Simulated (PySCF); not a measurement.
# C₇H₁₁N: runs on many settings

Which settings matter for C₇H₁₁N (`C=C(C#N)[C@H](C)CC`)?

Computed with PySCF 2.14.0, with density-fitted response routines of our own, on a single molecule in the gas phase. Atoms are numbered from 0 throughout.

## (1) Starting geometry

19 atoms, charge 0, multiplicity 1; geometry from: GFN2-xTB.

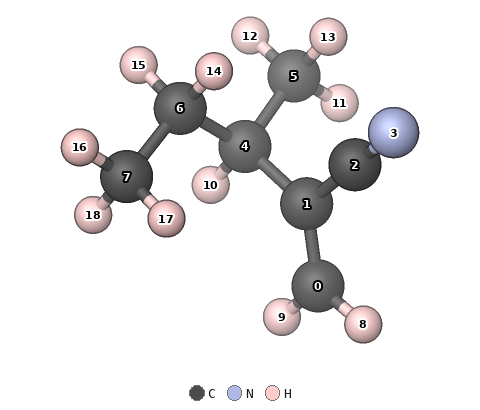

The starting geometry (carbon dark grey, nitrogen light blue, hydrogen pink), atoms numbered.

## (2) TDDFT and polarisability: HSE06/def2-SVPD

What the job is given:

```
{"job": {"kind": "uv", "xc": "HSE06", "basis": "def2-SVPD", "nstates": 6, "ntriplets": 2, "tda": false, "scf": {"guess": "huckel", "conv": 1e-07}}, "charge": 0, "multiplicity": 1}
C     -1.222371     1.950535     0.042090
C     -0.751874     0.782355     0.472918
C     -0.586050     0.557532     1.861788
N     -0.444761     0.365881     2.983464
C     -0.375218    -0.368810    -0.425657
C     -1.286684    -1.563622    -0.134924
C      1.098186    -0.748837    -0.226684
C      2.041432     0.394051    -0.581988
H     -1.487746     2.744519     0.720400
H     -1.354775     2.144113    -1.009494
H     -0.521194    -0.051580    -1.464332
H     -2.330813    -1.292102    -0.279368
H     -1.047157    -2.388402    -0.802376
H     -1.156031    -1.899673     0.892076
H      1.256963    -1.043356     0.813351
H      1.320467    -1.613313    -0.856138
H      3.075769     0.078902    -0.470522
H      1.873728     1.249168     0.069427
H      1.888325     0.711888    -1.611492
```

Method: TDDFT HSE06/def2-SVPD, vertical, gas phase, core orbitals frozen in the response.

The run is started by

```sh
$ OMP_NUM_THREADS=1 python probes_run.py task.json out
```

The driver reads the jobs from task.json and runs them one after another.

The program printed:

```text
final grid: 148544 points
cycle   1  E = -318.7076884728  dE =  4.369e+00  |g| = 4.832e+00  |ddm| = 1.546e+01
cycle   2  E = -250.6124599446  dE =  6.810e+01  |g| = 1.194e+01  |ddm| = 2.475e+02
cycle   3  E = -324.7807486502  dE = -7.417e+01  |g| = 3.316e+00  |ddm| = 2.481e+02
cycle   4  E = -326.9967206746  dE = -2.216e+00  |g| = 1.307e+00  |ddm| = 9.927e+00
cycle   5  E = -327.3753621789  dE = -3.786e-01  |g| = 6.839e-01  |ddm| = 4.279e+00
cycle   6  E = -327.4747985190  dE = -9.944e-02  |g| = 2.528e-01  |ddm| = 1.337e+00
cycle   7  E = -327.4888567161  dE = -1.406e-02  |g| = 1.054e-01  |ddm| = 5.870e-01
cycle   8  E = -327.4918592610  dE = -3.003e-03  |g| = 3.074e-02  |ddm| = 2.310e-01
cycle   9  E = -327.4920845708  dE = -2.253e-04  |g| = 6.675e-03  |ddm| = 7.834e-02
cycle  10  E = -327.4920939873  dE = -9.416e-06  |g| = 1.969e-03  |ddm| = 1.583e-02
cycle  11  E = -327.4920948995  dE = -9.122e-07  |g| = 3.640e-04  |ddm| = 5.306e-03
cycle  12  E = -327.4920949337  dE = -3.423e-08  |g| = 5.774e-05  |ddm| = 1.159e-03
converged SCF energy = -327.4920949337

Static polarisability (au): isotropic 87.376, principal 78.502 87.542 96.084

Singlet excitations
state   eV       nm        f      main configurations
  1   6.2431    198.6   0.27871   H->L 0.92
  2   6.3605    194.9   0.00127   H-1->L 0.72, H-2->L 0.15, H-4->L 0.09
  3   6.9608    178.1   0.01335   H-2->L 0.50, H-1->L 0.26, H-4->L 0.16
  4   7.0336    176.3   0.00393   H-3->L 0.65, H-2->L 0.13, H-5->L 0.13
  5   7.1081    174.4   0.00304   H->L+2 0.76, H-3->L 0.10
  6   7.1713    172.9   0.00866   H-4->L 0.57, H-3->L 0.15, H-2->L 0.13

Triplet excitations (Tamm-Dancoff, eV): 3.6865 5.9689
```

Run time: 81 s. Hardware: 1 thread of Intel Xeon Platinum 8488C, shared host; peak memory 1.1 GiB.

Frontier orbitals and where they lie:

```tsv
orbital	eV	atoms
HOMO−3	-9.32	C6 24 %, C7 15 %, H14 12 %
HOMO−2	-9.24	N3 15 %, C4 14 %, C7 14 %
HOMO−1	-9.02	N3 18 %, C4 15 %, C6 13 %
HOMO	-7.63	C0 31 %, C1 24 %, N3 16 %
LUMO	-1.77	C0 32 %, C1 24 %, N3 16 %
LUMO+1	0.25	C0 14 %, H10 10 %, C7 10 %
LUMO+2	0.42	N3 32 %, C2 24 %, C0 10 %
```

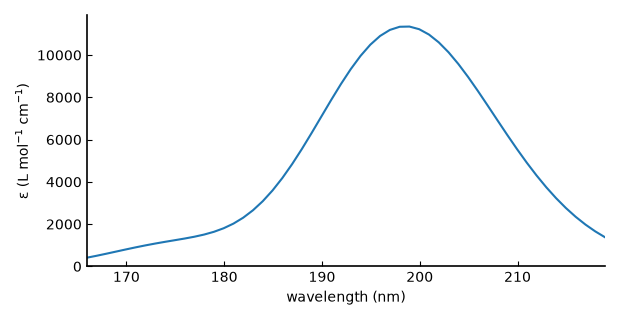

Absorption spectrum: each of the 6 states is a Gaussian band of 0.4 eV half-width at 1/e. Beyond the last state computed it falls off for lack of states.

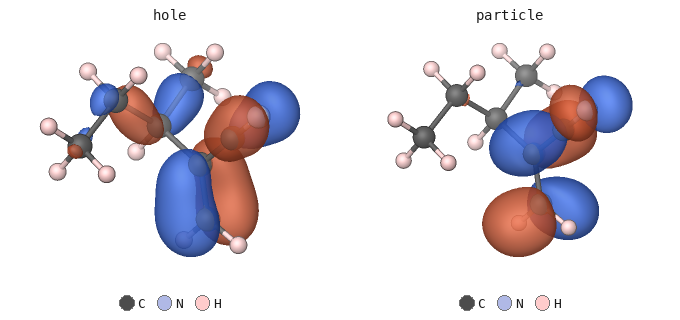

Leading natural transition orbitals of singlet state 1: the electron leaves the hole (left) for the particle orbital (right).

Ground-state properties from the same run:

```tsv
property	computed
dipole moment (D)	3.93
polarisability (Å³)	12.95
HOMO–LUMO gap (eV)	5.87
−ε(HOMO) (eV)	7.63
```

The fields below are evaluated on a grid from the run's orbitals.

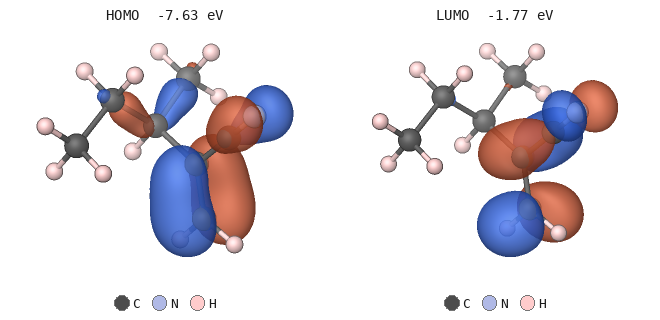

HSE06/def2-SVPD orbitals near the gap, drawn at the value that encloses 70 % of each; the two colours are the two signs.

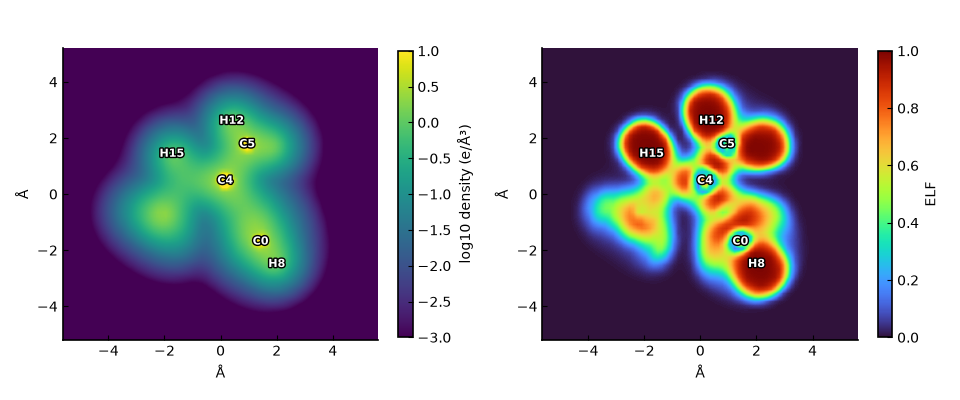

Density (left) and ELF (right) in a plane through or near 6 of the atoms.

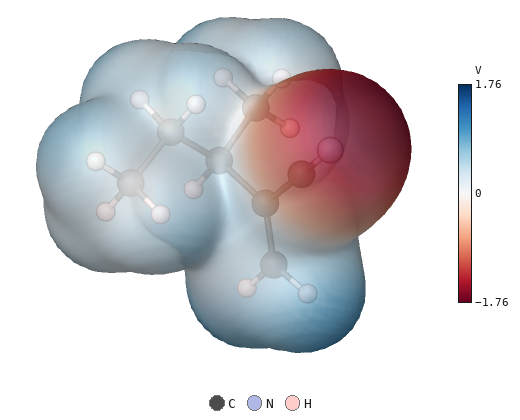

The potential that a unit positive charge feels on the 0.002 e/bohr³ surface, from -1.76 V near N3 to 1.20 V near H9.

## (3) TDDFT and polarisability: KT2/def2-SVPD

The job, as its differences from that of step 2:

```diff
@@ -1,2 +1,2 @@
-{"job": {"kind": "uv", "xc": "HSE06", "basis": "def2-SVPD", "nstates": 6, "ntriplets": 2, "tda": false, "scf": {"guess": "huckel", "conv": 1e-07}}, "charge": 0, "multiplicity": 1}
+{"job": {"kind": "uv", "xc": "KT2", "basis": "def2-SVPD", "nstates": 12, "ntriplets": 2, "tda": true, "scf": {"aux": "def2-universal-jkfit"}}, "charge": 0, "multiplicity": 1}
 C     -1.222371     1.950535     0.042090
```

Level: TDA KT2/def2-SVPD, vertical, gas phase, core orbitals frozen in the response.

The program printed:

```text
final grid: 148544 points
cycle   1  E = -333.4731634945  dE =  6.625e-01  |g| = 6.174e-01  |ddm| = 1.071e+01
cycle   2  E = -333.2341454975  dE =  2.390e-01  |g| = 1.154e+00  |ddm| = 3.520e+00
cycle   3  E = -333.5345656811  dE = -3.004e-01  |g| = 4.309e-01  |ddm| = 2.247e+00
cycle   4  E = -333.5799755183  dE = -4.541e-02  |g| = 5.111e-02  |ddm| = 6.316e-01
cycle   5  E = -333.5805337926  dE = -5.583e-04  |g| = 2.176e-02  |ddm| = 1.886e-01
cycle   6  E = -333.5806512760  dE = -1.175e-04  |g| = 6.388e-03  |ddm| = 6.196e-02
cycle   7  E = -333.5806590192  dE = -7.743e-06  |g| = 3.224e-03  |ddm| = 1.475e-02
cycle   8  E = -333.5806621444  dE = -3.125e-06  |g| = 6.937e-04  |ddm| = 7.578e-03
cycle   9  E = -333.5806622650  dE = -1.206e-07  |g| = 1.473e-04  |ddm| = 1.641e-03
cycle  10  E = -333.5806622705  dE = -5.513e-09  |g| = 3.648e-05  |ddm| = 4.680e-04
cycle  11  E = -333.5806622708  dE = -2.311e-10  |g| = 2.582e-05  |ddm| = 1.709e-04
converged SCF energy = -333.5806622708

Static polarisability (au): isotropic 91.326, principal 82.559 91.944 99.476

Singlet excitations
state   eV       nm        f      main configurations
  1   5.8330    212.6   0.01224   H-1->L 0.95
  2   5.9612    208.0   0.06585   H-2->L 0.68, H->L 0.23
  3   6.1288    202.3   0.00537   H-3->L 0.96
  4   6.2716    197.7   0.03480   H-4->L 0.73, H->L 0.11, H-2->L 0.10
  5   6.4233    193.0   0.16555   H->L 0.35, H-4->L 0.26, H-2->L 0.19
  6   6.6102    187.6   0.02807   H-5->L 0.89
  7   6.6421    186.7   0.00220   H->L+1 0.98
  8   6.8642    180.6   0.01289   H->L+2 1.00
  9   6.9662    178.0   0.00974   H-7->L 0.50, H-6->L 0.43
 10   7.0741    175.3   0.02738   H-6->L 0.34, H-7->L 0.33, H-8->L 0.28
 11   7.4726    165.9   0.00722   H->L+3 0.74, H-8->L 0.19
 12   7.5244    164.8   0.01686   H->L+4 0.63, H-8->L 0.19

Triplet excitations (Tamm-Dancoff, eV): 3.6864 5.5814
```

It took 49 s on 1 thread of Intel Xeon Platinum 8488C, shared host; peak memory 0.92 GiB.

In short: HOMO -6.91 eV, LUMO -2.31 eV; lowest singlet 5.83 eV.

## (4) NMR shieldings: HF/SBKJC-VDZ

The job, as its differences from that of step 3:

```diff
@@ -1,2 +1,2 @@
-{"job": {"kind": "uv", "xc": "KT2", "basis": "def2-SVPD", "nstates": 12, "ntriplets": 2, "tda": true, "scf": {"aux": "def2-universal-jkfit"}}, "charge": 0, "multiplicity": 1}
+{"job": {"kind": "nmr", "xc": "HF", "basis": "SBKJC-VDZ", "pop": true, "grid": 0, "scf": {"max_cycle": 54}}, "charge": 0, "multiplicity": 1}
 C     -1.222371     1.950535     0.042090
```

Level: GIAO HF/SBKJC-VDZ NMR shielding, non-relativistic, gas phase.

The program printed:

```text
final grid: 15488 points
cycle   1  E = -53.9673641685  dE = -4.320e+00  |g| = 9.297e-01  |ddm| = 5.847e+00
cycle   2  E = -54.2428302935  dE = -2.755e-01  |g| = 4.318e-01  |ddm| = 2.631e+00
cycle   3  E = -54.2911817360  dE = -4.835e-02  |g| = 1.197e-01  |ddm| = 1.327e+00
cycle   4  E = -54.2946894215  dE = -3.508e-03  |g| = 5.421e-02  |ddm| = 2.889e-01
cycle   5  E = -54.2954344498  dE = -7.450e-04  |g| = 1.128e-02  |ddm| = 1.482e-01
cycle   6  E = -54.2954734327  dE = -3.898e-05  |g| = 2.646e-03  |ddm| = 3.517e-02
cycle   7  E = -54.2954790774  dE = -5.645e-06  |g| = 1.253e-03  |ddm| = 1.329e-02
cycle   8  E = -54.2954802694  dE = -1.192e-06  |g| = 4.993e-04  |ddm| = 5.888e-03
cycle   9  E = -54.2954806358  dE = -3.663e-07  |g| = 1.990e-04  |ddm| = 2.757e-03
cycle  10  E = -54.2954806991  dE = -6.338e-08  |g| = 7.711e-05  |ddm| = 9.838e-04
cycle  11  E = -54.2954807062  dE = -7.107e-09  |g| = 2.811e-05  |ddm| = 3.153e-04
cycle  12  E = -54.2954807073  dE = -1.024e-09  |g| = 1.107e-05  |ddm| = 1.224e-04
cycle  13  E = -54.2954807073  dE = -7.827e-11  |g| = 3.665e-06  |ddm| = 6.153e-05
converged SCF energy = -54.2954807073

GIAO shielding tensors (ppm)
atom      isotropic    diamagn.    paramagn.     s11        s22        s33       span
  0 C          nan         nan         nan        nan        nan        nan        nan
  1 C          nan         nan         nan        nan        nan        nan        nan
  2 C          nan         nan         nan        nan        nan        nan        nan
  3 N          nan         nan         nan        nan        nan        nan        nan
  4 C          nan         nan         nan        nan        nan        nan        nan
  5 C          nan         nan         nan        nan        nan        nan        nan
  6 C          nan         nan         nan        nan        nan        nan        nan
  7 C          nan         nan         nan        nan        nan        nan        nan
  8 H       24.395      29.552      -5.158     16.473     26.165     30.546     14.073
  9 H       24.084      34.227     -10.143     17.969     25.342     28.940     10.970
 10 H       31.444      34.679      -3.234     26.400     31.505     36.428     10.027
 11 H       32.287      29.993       2.295     28.935     30.645     37.282      8.347
 12 H       31.746      30.330       1.416     28.092     31.946     35.200      7.108
 13 H       31.125      32.004      -0.879     27.691     31.500     34.184      6.493
 14 H       30.293      34.907      -4.614     27.069     30.396     33.415      6.345
 15 H       30.771      32.188      -1.417     28.138     29.380     34.795      6.657
 16 H       32.930      29.581       3.349     30.397     30.907     37.486      7.089
 17 H       33.860      33.129       0.731     30.762     33.479     37.338      6.576
 18 H       33.560      31.914       1.646     29.930     33.729     37.021      7.091
```

Run time: 4.3 s. Hardware: 1 thread of Intel Xeon Platinum 8488C, shared host; peak memory 0.63 GiB.

The run ended normally, but its values are not to be used for the molecule: the shieldings of some atoms came out as not-a-number; the basis SBKJC-VDZ leaves the core to a potential or lacks core functions, which properties at the nuclei need.

(Part 1 of 2 ends here.)
